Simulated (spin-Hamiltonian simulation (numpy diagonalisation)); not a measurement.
# Two EPR spectra of Nb⁴⁺

Both are simulated powder spectra of Nb⁴⁺ at 9.5 GHz, from spin Hamiltonians that differ in one respect. The hyperfine coupling to ⁹³Nb was multiplied by 0.60: A⊥(⁹³Nb) = −234 MHz and A∥(⁹³Nb) = −743 MHz before, A⊥(⁹³Nb) = −140 MHz and A∥(⁹³Nb) = −446 MHz after.

For spectrum 1: spin S = 1/2; g⊥ = 1.9381 and g∥ = 1.9577; A⊥(⁹³Nb) = −234 MHz and A∥(⁹³Nb) = −743 MHz.

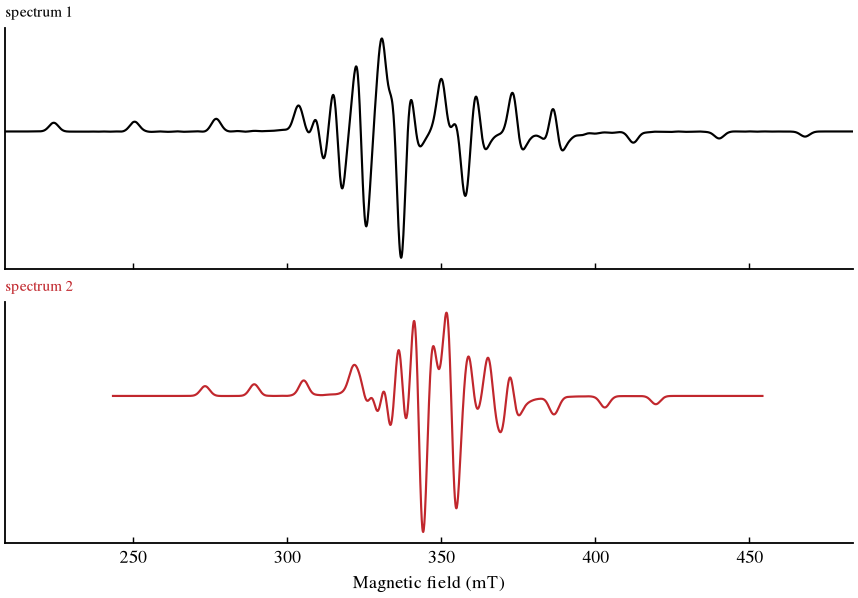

The splitting of the lines shrinks with the coupling.
